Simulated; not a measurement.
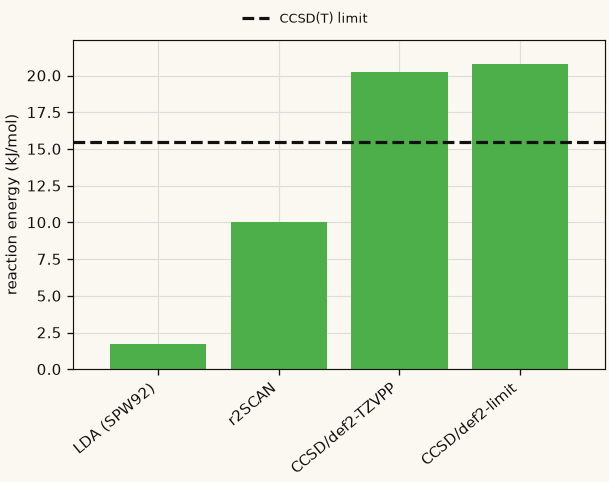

Electronic reaction energy of B₂H₄O (BOB) + CH₅ClSSi (C[SiH](S)Cl) → CH₆BClSSi (BS[SiH](C)Cl) + BH₃O (BO) (SMILES in brackets) at several levels (functionals in def2-TZVPP unless a basis is named), isolated molecules at PBE0-D4 triple-zeta geometries, minima by their frequencies, no zero-point or thermal terms. The line is frozen-core CCSD(T) at the basis limit (MP2 extrapolated from triple and quadruple zeta, plus CCSD(T) less MP2 in a smaller set). The distance of CCSD/def2-TZVPP to the limit includes basis error.

What range do the values span, the line included?

Answer. From 1.7 kJ/mol (LDA (SPW92)) to 20.8 kJ/mol (CCSD/def2-limit).

Give the values.

Answer.
```
          level  kJ/mol  less CCSD(T) limit
    LDA (SPW92)     1.7               −13.8
         r2SCAN    10.0                −5.5
CCSD/def2-TZVPP    20.2                 4.7
CCSD/def2-limit    20.8                 5.3
  CCSD(T) limit    15.5                 0.0
```

Known limits of this run: one conformer of each flexible molecule.
